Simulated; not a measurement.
## SnS2 monolayer (1T) under uniaxial strain along a, the zigzag direction, with the width clamped

Aim: how do the optical modes of SnS2 monolayer (1T) shift and split under this strain?

Calculated with an electronic-structure code; DFT PBE, scalar-relativistic, plane waves, PAW; PAW set soft_1.

### 1. The structure

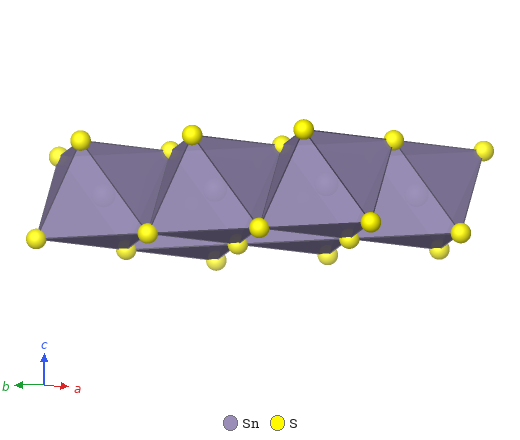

Start, viewed from a free direction; tin purple, sulfur yellow. 1×2×1 cells are drawn. Some periodic images of atoms are drawn too.

The cell holds 3 atoms: 1 Sn and 2 S. Its edges and angles: a = 3.670 Å, b = 3.670 Å, c = 29.504 Å, α = 90.0°, β = 90.0°, γ = 120.0°. Vacuum lies along c. The height across the vacuum is the one that the program set for its solve, not the one typed.

### 2. A rough relaxation first

The start is far from rest, so a relaxation with loose tolerances brings it close first. The program lengthens the typed cell of 20.0 Å along the normal to 29.5 Å, as its cut-off of the electrostatics needs, and moves no atom.

Contents of input.yaml:

```yaml
crystal:
  lattice:
    - [3.67, 0.0, 0.0]
    - [-1.835, 3.17831, 0.0]
    - [0.0, 0.0, 20.0]
  atoms:
    - { symbol: Sn, position: [0.0, 0.0, 0.5] }
    - { symbol: S, position: [0.333333, 0.666667, 0.5713] }
    - { symbol: S, position: [0.666667, 0.333333, 0.4287] }
  periodic: [true, true, false]
kpoints:
  mp_grid: { grid: [6, 6, 1] }
hamiltonian:
  xc: pbe
  pseudopotentials: { kind: paw, paw: { folder: soft_1 } }
scf:
  occupations: { method: gaussian, width: 0.1 }
output:
  forces: true
  stress: true
  eigenvalues: true
relax:
  adjacent_minimum: "off"
  f_tol: 0.05
  max_steps: 80
  cell: { stress_2d_tol: 0.02 }
```

Run with:

```console
> dft run input.yaml --threads 4 --pin off --max-ram 16384MiB --backend cpu --events-out ev --progress --plain --runs-dir out
```

Numbers of over 12 decimals in the logs are rounded to 6 here.

Output:

```text
[...]
F+E_penalty+E_count = -7829.55016271 eV   max|allowed force component| = 7.525e-5 eV/Å   (the final SCF, on the basis selected at the relaxed cell)
  cell:  # Å, volume = 350.3394 Å³
    - [3.702872, 0.0, 0]
    - [-1.851436, 3.206782, 0]
    - [0, 0, 29.504]
  atoms:
    - { symbol: Sn, position: [0, 0, 0.338937] }
    - { symbol: S, position: [0.333333, 0.666667, 0.389013] }
    - { symbol: S, position: [0.666667, 0.333333, 0.288861] }
[key lines of the parts left out:]
SCF converged after 7 iterations
Free energy (F): -7829.550163 eV
Fermi energy:    -6.040690 eV
P = ½ c Tr σ = 0.0072 N/m
```

It took 5.2 s on 4 threads of Arm Neoverse V2, shared host; peak memory 0.55 GiB; 19 s of CPU time.

Step by step:

| step | energy less that of the first step (eV) | largest force component (eV/Å) | volume (Å³) |
| --- | --- | --- | --- |
| 1 | 0.0000 | 0.6907 | 344.15 |
| 2 | 0.0061 | 0.6919 | 343.68 |
| 3 | -0.0475 | 0.0273 | 348.68 |
| 4 | -0.0479 | 0.0041 | 349.83 |
| 5 | -0.0480 | 0.0001 | 350.34 |
| 6* | -0.0481 | 0.0001 | 350.34 |

Relaxation steps marked * repeat the geometry before them on a plane-wave basis chosen anew for their cell, so energy and pressure can jump there. Relaxation step 2 was tried and not accepted.

Forces are held to the 12 operations that the run works with; a distortion that breaks them can't arise in this run.

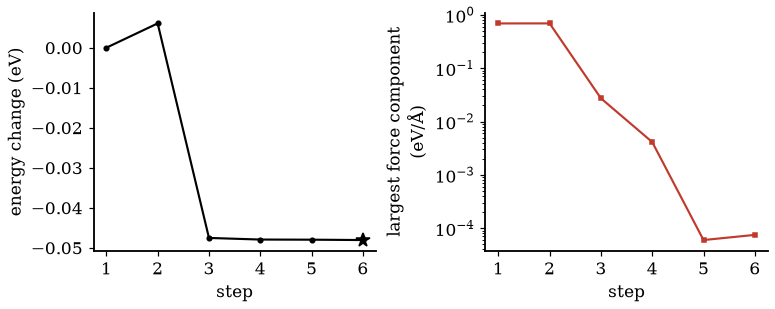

Energy and largest force along the relaxation. Stars mark steps on a basis chosen anew.

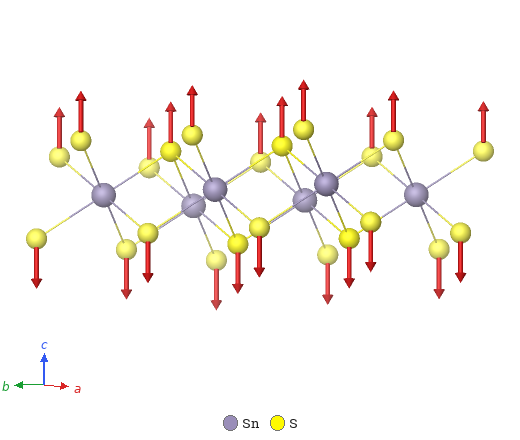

Displacements in the relaxation, exaggerated, measured against the changing cell; the longest in the cell stands for 0.05 Å. 1×2×1 cells are drawn. Some periodic images of atoms are drawn too.

| cell as run | before | after | change |
| --- | --- | --- | --- |
| a (Å) | 3.670 | 3.703 | +0.9 % |
| b (Å) | 3.670 | 3.703 | +0.9 % |

The atoms that moved most (Å, along periodic axes as changes of fractional coordinates times the final cell, across vacuum about the mean position):

| atom | dx | dy | dz | length |
| --- | --- | --- | --- | --- |
| S3 | 0.000 | 0.000 | -0.051 | 0.051 |
| S2 | 0.000 | 0.000 | 0.051 | 0.051 |

Final coordinates:

```xyz
3
Lattice="3.7029 0.0000 0.0000 -1.8514 3.2068 0.0000 0.0000 0.0000 29.5040" Properties=species:S:1:pos:R:3
Sn    0.0000    0.0000   10.0000
S     0.0000    2.1379   11.4774
S     1.8514    1.0689    8.5226
```

Numbers from this step:

```
gap on the k-mesh : 1.574 eV
area per atom     : 3.958 Å²
```

The relaxation ends with a largest force component of 7.5e-5 eV/Å.

### 3. Relaxation

Harmonic phonons are second derivatives at a point where the forces vanish, and they are wanted at zero stress, so atoms and cell are relaxed first.

Contents of input.yaml:

```yaml
crystal:
  lattice:
    - [3.7028723551, 0.0, 0.0]
    - [-1.8514361776, 3.2067815265, 0.0]
    - [0.0, 0.0, 29.504]
  atoms:
    - { symbol: Sn, position: [0.0, 0.0, 0.3389370933] }
    - { symbol: S, position: [0.3333333333, 0.6666666667, 0.3890131407] }
    - { symbol: S, position: [0.6666666667, 0.3333333333, 0.2888610458] }
  periodic: [true, true, false]
kpoints:
  mp_grid: { grid: [9, 9, 1] }
hamiltonian:
  xc: pbe
  pseudopotentials: { kind: paw, paw: { folder: soft_1 } }
scf:
  occupations: { method: gaussian, width: 0.02 }
output:
  forces: true
  stress: true
  eigenvalues: true
  write_density: true
  write_potential: true
  elf: true
  volumetric_format: npy
relax:
  adjacent_minimum: "off"
  f_tol: 0.005
  max_steps: 80
  cell: { stress_2d_tol: 0.02 }
```

Output:

```text
[...]
Crystal: 3 atoms, lattice volume = 350.339 Å³
Basis set: ecut = 420 eV, 6843 PW (Γ), exchange–correlation on 50×50×400 points (8 copies of the dense FFT grid, shifted against one another)
Bands: 17, of which v1, the nominal top of the filled ones, is band 13 counted from 1 (12 counted from 0)
Symmetry: 12 space group operations
[...]
k-points: 12 of 81
[...]
SCF iter   1: F=—  HF=-7830.083157 eV  |F-HF|=—  |Δ(HF+E_count)|=         —  Δρ=1.81e-2  dr2=1.88e0  ethr=3.10e-3  ⟨swp⟩=16.8  Hψ=2223  notcnv=0
[...]
SCF iter  10: F=-7829.555455 eV  HF=-7829.555455 eV  |F-HF|=3.55e-11  |Δ(HF+E_count)|=  2.36e-11  Δρ=5.10e-8  dr2=8.56e-12  ethr=2.81e-12  ⟨swp⟩=9.2  Hψ=1642  notcnv=0
SCF 1 converged in 10 iterations: F = -7829.555455 eV  dr2 = 8.56e-12
[...]
relax step   1: F+E_penalty+E_count = -7829.55545523 eV  Δ(F+E_penalty+E_count) = +0.000e0 eV  max|allowed force component| = 4.818e-3 eV/Å  Δτ_max = 0.0000 Å  P = -0.025 N/m  Ω = 350.339 Å³  fix = [c, alpha, beta]  reactions: c -0.000 N/m  (10 SCF iters, dr2 threshold 1.00e-7 eV, accepted)
Crystal: 3 atoms, lattice volume = 350.009 Å³
Basis set: ecut = 420 eV, 6831 PW (Γ), exchange–correlation on 50×50×400 points (8 copies of the dense FFT grid, shifted against one another)
[...]
SCF iter   6: F=-7829.555460 eV  HF=-7829.555460 eV  |F-HF|=6.66e-10  |Δ(HF+E_count)|=   1.61e-9  Δρ=3.66e-7  dr2=7.75e-10  ethr=3.66e-12  ⟨swp⟩=13.2  Hψ=2031  notcnv=0
SCF 2 converged in 6 iterations: F = -7829.555460 eV  dr2 = 7.75e-10
relax step   2: F+E_penalty+E_count = -7829.55545957 eV  Δ(F+E_penalty+E_count) = -4.344e-6 eV  max|allowed force component| = 1.121e-2 eV/Å  Δτ_max = 0.0022 Å  P = -0.012 N/m  Ω = 350.009 Å³  energy of the carried Pulay correction = +5.035e-6 eV  fix = [c, alpha, beta]  (6 SCF iters, dr2 threshold 9.51e-10 eV, rejected (line search))
Crystal: 3 atoms, lattice volume = 350.155 Å³
[...]
SCF iter   8: F=-7829.555469 eV  HF=-7829.555469 eV  |F-HF|=1.91e-11  |Δ(HF+E_count)|=  1.64e-11  Δρ=1.33e-8  dr2=7.07e-13  ethr=1.00e-12  ⟨swp⟩=10.3  Hψ=1425  notcnv=0
SCF 3 converged in 8 iterations: F = -7829.555469 eV  dr2 = 7.07e-13
relax step   3: F+E_penalty+E_count = -7829.55546891 eV  Δ(F+E_penalty+E_count) = -1.369e-5 eV  max|allowed force component| = 9.596e-4 eV/Å  Δτ_max = 0.0009 Å  P = -0.013 N/m  Ω = 350.155 Å³  energy of the carried Pulay correction = +2.817e-6 eV  fix = [c, alpha, beta]  reactions: c -0.000 N/m  (8 SCF iters, accepted)
[...]
SCF iter  12: F=-7829.555467 eV  HF=-7829.555467 eV  |F-HF|=2.00e-11  |Δ(HF+E_count)|=  1.36e-11  Δρ=8.44e-9  dr2=3.24e-13  ethr=1.00e-12  ⟨swp⟩=10.1  Hψ=1345  notcnv=0
SCF 4 converged in 12 iterations: F = -7829.555467 eV  dr2 = 3.24e-13
relax step   4: F+E_penalty+E_count = -7829.55546652 eV  Δ(F+E_penalty+E_count) = +2.396e-6 eV  max|allowed force component| = 9.593e-4 eV/Å  Δτ_max = 0.0000 Å  P = -0.013 N/m  Ω = 350.155 Å³  fix = [c, alpha, beta]  reactions: c -0.000 N/m  stress off target by 1.25e-2 N/m on what of the cell is left free  SCF on the basis re-selected at this cell (its energy is not comparable with the rows above)  (12 SCF iters)
basis re-selected at this cell: Δ(F+E_penalty+E_count) = +2.396e-6 eV, ΔP = -0.000 N/m vs the last step (what re-selecting the basis moved, of the pressure what is left beyond the Pulay correction that the steps carried, after the strain that the cell walked since its last selection, with what the two solves' SCF thresholds leave and, on support functions, any second-order correction that the steps lacked; it is no m [...]
SCF converged after 12 iterations
Free energy (F): -7829.555467 eV
[...]
Internal energy: -7829.555467 eV  (E = F + TS)
E sigma→0 (E₀):  -7829.555467 eV
Fermi energy:    -6.018413 eV
[...]
--- Forces (eV/Å), atoms counted from 1 ---
  atom   1  Sn     0.00000000    -0.00000000     0.00000000
  atom   2  S      0.00000000    -0.00000000    -0.00095934
  atom   3  S     -0.00000000     0.00000000     0.00095934
  max |Σ_I F_I| component: 5.55e-17 eV/Å
--- 2D stress c σ (N/m, compression-positive) ---
       -0.012541      -0.000000       0.000000
       -0.000000      -0.012541       0.000000
        0.000000       0.000000      -0.000000
  P = ½ c Tr σ = -0.0125 N/m
--- Band table (eV; the first three rows and the last of 12) ---
  k-point 0: bands = [... 9 lower, -7.2990, -7.2990, -6.9308, -6.9308, -4.5174, -3.0352, -1.4274, -1.4274]
  k-point 1: bands = [... 9 lower, -7.6520, -7.5086, -7.4056, -6.8368, -4.0848, -2.4482, -1.5502, -1.1432]
  k-point 2: bands = [... 9 lower, -8.2687, -8.2180, -7.3809, -6.8616, -4.1434, -2.0168, -0.7632, -0.5833]
  k-point 11: bands = [... 9 lower, -10.2494, -9.8312, -7.3932, -7.3932, -4.1725, -0.6422, -0.6422, 0.6391]
--- Relaxed structure (3 steps of the walk, 2 accepted, 1 SCFs on fresh bases) ---
[...]
cell:  # Å, volume = 350.1545 Å³
    - [3.701895, 2.8859869684007077e-11, 0]
    - [-1.850948, 3.205935, 0]
    - [0, 0, 29.504]
  atoms:
    - { symbol: Sn, position: [0, 0, 0.338937] }
    - { symbol: S, position: [0.333333, 0.666667, 0.389044] }
    - { symbol: S, position: [0.666667, 0.333333, 0.288831] }
```

Run time: 6.3 s. Hardware: 4 threads; peak memory 0.61 GiB; 23 s of CPU time.

Little changed from the start: no atom moved by 0.005 Å and no cell edge by 0.1 %.

This step gave:

| Quantity | Value |
| --- | --- |
| gap on the k-mesh | 1.637 eV |
| area per atom | 3.956 Å² |

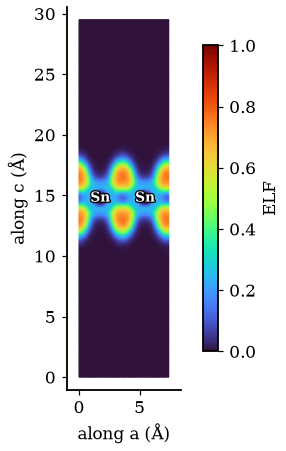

ELF in the ac plane at fractional y = 0.000, with atoms of Sn within 0.2 Å of it. It is the smooth field of the valence electrons, not physical close to the nuclei. The map starts off the cell's origin, so that atoms lie inside it.

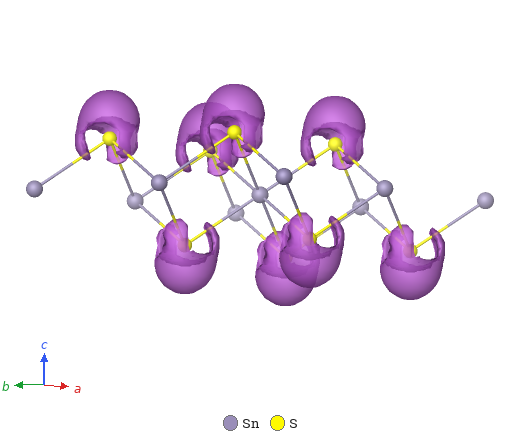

Surface of ELF = 0.85. 2×2×1 cells are drawn.

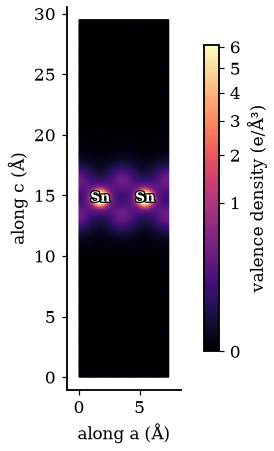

Valence density in the ac plane at fractional y = 0.000, with atoms of Sn within 0.2 Å of it. It is the smooth field of the valence electrons, not physical close to the nuclei. The map starts off the cell's origin, so that atoms lie inside it. The colour scale is stretched toward low values.

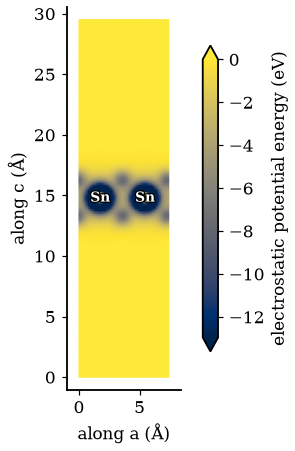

Electrostatic potential energy in the ac plane at fractional y = 0.000, with atoms of Sn within 0.2 Å of it. With pseudopotentials it is smooth inside the atoms' cores, unlike the true potential. The map starts off the cell's origin, so that atoms lie inside it.

### 4. Tight relaxation

Phonons need small forces and stress, so the relaxation is finished with tight tolerances on 9×9×1 k points.

input.yaml, the sections that differ from step 3:

```yaml
crystal:
  lattice:
    - [3.7018951047, 0.0, 0.0]
    - [-1.8509475524, 3.2059352028, 0.0]
    - [0.0, 0.0, 29.504]
  atoms:
    - { symbol: Sn, position: [0.0, 0.0, 0.3389370933] }
    - { symbol: S, position: [0.3333333333, 0.6666666667, 0.3890436592] }
    - { symbol: S, position: [0.6666666667, 0.3333333333, 0.2888305273] }
  periodic: [true, true, false]
scf:
  occupations: { method: fixed }
relax:
  adjacent_minimum: "off"
  f_tol: 0.001
  max_steps: 60
  cell: { stress_2d_tol: 0.002 }
# kpoints, hamiltonian, output: as in step 3
```

Output:

```text
[...]
Crystal: 3 atoms, lattice volume = 350.155 Å³
Basis set: ecut = 420 eV, 6831 PW (Γ), exchange–correlation on 50×50×400 points (8 copies of the dense FFT grid, shifted against one another)
Bands: 17, of which v1, the nominal top of the filled ones, is band 13 counted from 1 (12 counted from 0)
Symmetry: 12 space group operations
[...]
k-points: 12 of 81
[...]
--- Relaxed structure (2 steps of the walk, 2 accepted, 1 SCFs on fresh bases) ---
[...]
cell:  # Å, volume = 350.0752 Å³
    - [3.701476, 2.886435837647989e-11, 0]
    - [-1.850738, 3.205572, 0]
    - [0, 0, 29.504]
  atoms:
    - { symbol: Sn, position: [0, 0, 0.338937] }
    - { symbol: S, position: [0.333333, 0.666667, 0.389045] }
    - { symbol: S, position: [0.666667, 0.333333, 0.288829] }
[key lines of the parts left out:]
SCF converged after 8 iterations
Free energy (F): -7829.555467 eV
Fermi energy:    -6.836090 eV
P = ½ c Tr σ = -0.0009 N/m
```

Wall time 4.7 s (4 threads); peak memory 0.6 GiB.

Little changed from the start: no atom moved by 0.005 Å and no cell edge by 0.1 %.

Numbers from this step:

| Item | Value |
| --- | --- |
| area per atom | 3.955 Å² |

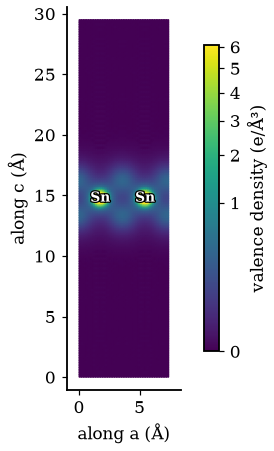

Valence density in the ac plane at fractional y = 0.000, with atoms of Sn within 0.2 Å of it. It is the smooth field of the valence electrons, not physical close to the nuclei. The map starts off the cell's origin, so that atoms lie inside it. The colour scale is stretched toward low values.

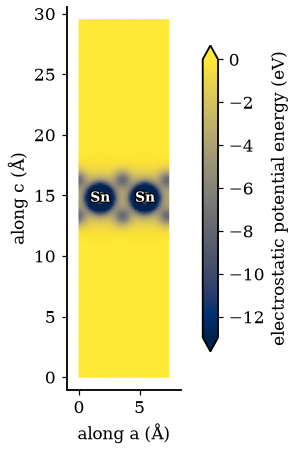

Electrostatic potential energy in the ac plane at fractional y = 0.000, with atoms of Sn within 0.2 Å of it. With pseudopotentials it is smooth inside the atoms' cores, unlike the true potential. The map starts off the cell's origin, so that atoms lie inside it.

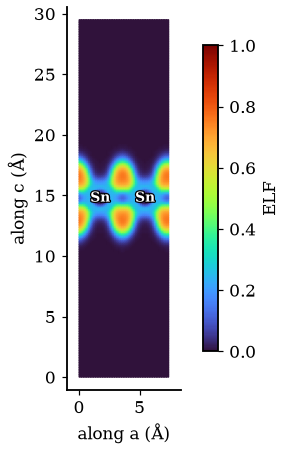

ELF in the ac plane at fractional y = 0.000, with atoms of Sn within 0.2 Å of it. It is the smooth field of the valence electrons, not physical close to the nuclei. The map starts off the cell's origin, so that atoms lie inside it.

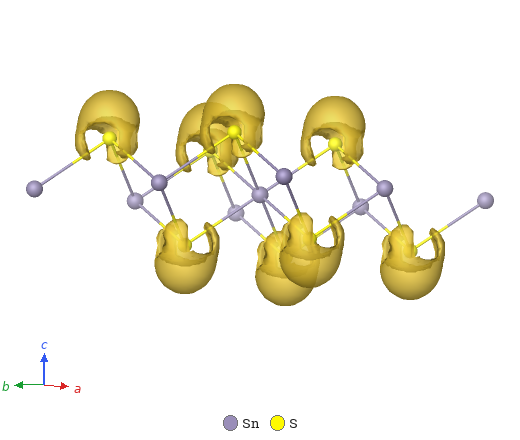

Surface of ELF = 0.85. 2×2×1 cells are drawn.

The largest force component left is 0.13 meV/Å, within the tolerances set.

### 5. Zone-centre response at rest

The force constants come from the linear response of the density to a displacement.

The modes at rest are the reference of the series.

input.yaml, the sections that differ from step 4:

```yaml
crystal:
  lattice:
    - [3.7014757281, 0.0, 0.0]
    - [-1.8507378641, 3.205572012, 0.0]
    - [0.0, 0.0, 29.504]
  atoms:
    - { symbol: Sn, position: [0.0, 0.0, 0.3389370933] }
    - { symbol: S, position: [0.3333333333, 0.6666666667, 0.3890449695] }
    - { symbol: S, position: [0.6666666667, 0.3333333333, 0.288829217] }
  periodic: [true, true, false]
output:
  eigenvalues: true
phonons:
  method: dfpt
# kpoints, hamiltonian, scf: as in step 4
# relax: removed
```

Output:

```text
Warning: crystal.symmetry: narrowed to the stabiliser of the run's FFT grids — unitary ops 12 → 6. A phonons.method: dfpt run fills in the rows of the dynamical matrix that it does not solve by its symmetry operations, which is exact only for operations that map its FFT grids onto themselves: filled in by any other, the frequencies could depend on the order in which like atoms are typed, or, by more than the grids' own error, on where the crystal sits among the grids' points. Excluded: 6 operations. The run can therefore solve more perturbations, solve them on more k-points, or both, and cost more. [rest of the remark cut]
[...]
Crystal: 3 atoms, lattice volume = 350.075 Å³
Basis set: ecut = 420 eV, 6831 PW (Γ), exchange–correlation on 50×50×400 points (8 copies of the dense FFT grid, shifted against one another)
Bands: 17, of which v1, the nominal top of the filled ones, is band 13 counted from 1 (12 counted from 0)
Symmetry: 12 space group operations
k-points: 25 of 81 (irreducible under 2 space group operations, time reversal used)
[...]
SCF iter   1: F=—  HF=-7830.082493 eV  |F-HF|=—  |Δ(HF+E_count)|=         —  Δρ=1.79e-2  dr2=1.81e0  ethr=3.10e-3  ⟨swp⟩=8.0  Hψ=2717  notcnv=0  defer=44
[...]
SCF iter  10: F=-7829.555467 eV  HF=-7829.555467 eV  |F-HF|=7.55e-11  |Δ(HF+E_count)|=  2.71e-10  Δρ=9.86e-8  dr2=2.88e-11  ethr=1.00e-12  ⟨swp⟩=25.1  Hψ=5573  notcnv=0
SCF 1 converged in 10 iterations: F = -7829.555467 eV  dr2 = 2.88e-11
[...]
DFPT response loops at Γ: preconditioner auto → none (the input reference at scf.mixing.eps_inf says where Resta's filter doesn't serve); β = 0.50; Broyden in place of MSR1
SCF converged after 10 iterations
Free energy (F): -7829.555467 eV
[...]
Internal energy: -7829.555467 eV  (E = F + TS)
E sigma→0 (E₀):  -7829.555467 eV
Fermi energy:    -6.836083 eV
[...]
--- Band table (eV; the first three rows and the last of 25) ---
  k-point 0: bands = [... 9 lower, -7.2983, -7.2983, -6.9301, -6.9301, -4.5153, -3.0338, -1.4261, -1.4261]
  k-point 1: bands = [... 9 lower, -7.6514, -7.5091, -7.4052, -6.8361, -4.0827, -2.4467, -1.5491, -1.1417]
  k-point 2: bands = [... 9 lower, -8.2689, -8.2175, -7.3813, -6.8610, -4.1419, -2.0155, -0.7622, -0.5818]
  k-point 24: bands = [... 9 lower, -9.7327, -8.6793, -7.7747, -7.0495, -4.1173, -1.1441, -0.4795, -0.1175]
--- Phonons (Γ-DFPT): 6 representative perturbations + reference, on 25 of 81 k-points (Σ response iterations 30) ---
  ASR residual: 2.035e-4 → 0.000e0 eV/Å²; symmetrization residual: 1.378e-5 eV/Å²
  The last average, over the group as it would stand without the narrowing to the FFT grids, took up to 1.251e-6 eV/Å² of the zone centre's force constants
  ASR residual per site (eV/Å²): 2.04e-4 1.25e-4 1.24e-4
  Γ frequencies (cm⁻¹): 0.00 0.00 0.00 187.20 187.20 193.95 193.95 294.95 343.07
  non-analytic LO–TO correction: not included (Born effective charges unavailable; polar crystals: no LO–TO splitting at Γ)
```

Elapsed: 28 s, on 4 threads; peak memory 0.97 GiB; 1.7 min of CPU time.

This step gave:

```
sum-rule residual before enforcement                    : 2.04e-4 eV/Å²
point group                                             : -3m
highest optical mode at the zone centre (no LO-TO term) : 343.1 cm⁻¹
lowest optical zone-centre mode                         : 187.2 cm⁻¹
```

Without the LO-TO term. Patterns of degenerate modes are one choice out of their space. Modes at Γ, with each element's share of the kinetic energy:

| mode | frequency (cm⁻¹) | symmetry | Sn % | S % |
| --- | --- | --- | --- | --- |
| 1 | 0.0 | acoustic | 65 | 35 |
| 2 | 0.0 | acoustic | 65 | 35 |
| 3 | 0.0 | acoustic | 65 | 35 |
| 4 | 187.2 | Eg | 0 | 100 |
| 5 | 187.2 | Eg | 0 | 100 |
| 6 | 193.9 | Eu | 35 | 65 |
| 7 | 193.9 | Eu | 35 | 65 |
| 8 | 294.9 | A1g | 0 | 100 |
| 9 | 343.1 | A2u | 35 | 65 |

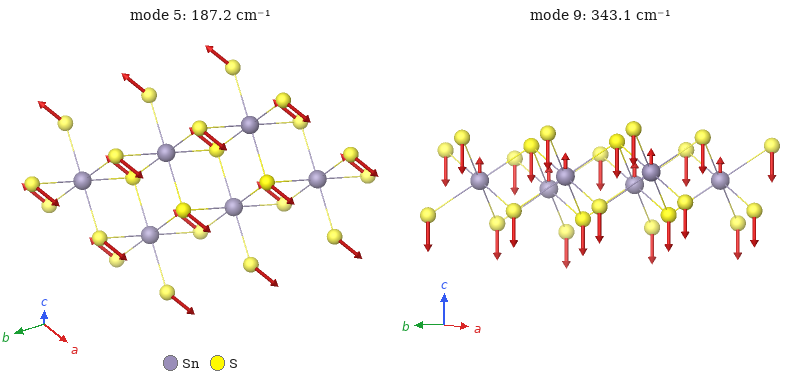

Displacement patterns of modes 5 and 9 at Γ; arrows are exaggerated. 1×2×1 cells are drawn. Some periodic images of atoms are drawn too.

Before it was imposed, the acoustic sum rule was missed by 2.0e-4 eV/Å². Small misses are needed for a sound result but don't prove that mesh and cutoff are converged. The lowest optical mode is real, 187 cm⁻¹.

[end of part 1 of 2]

[Logs are printed without paths, hosts, clocks, repeated set-up lines and the standing remarks that a program may print on its own settings, such as how far it seeks lower states.]

[Hosts, paths, dates, database ids (printed as entryN), source tags and the programs' standing remarks are cut or masked in the printed files.]
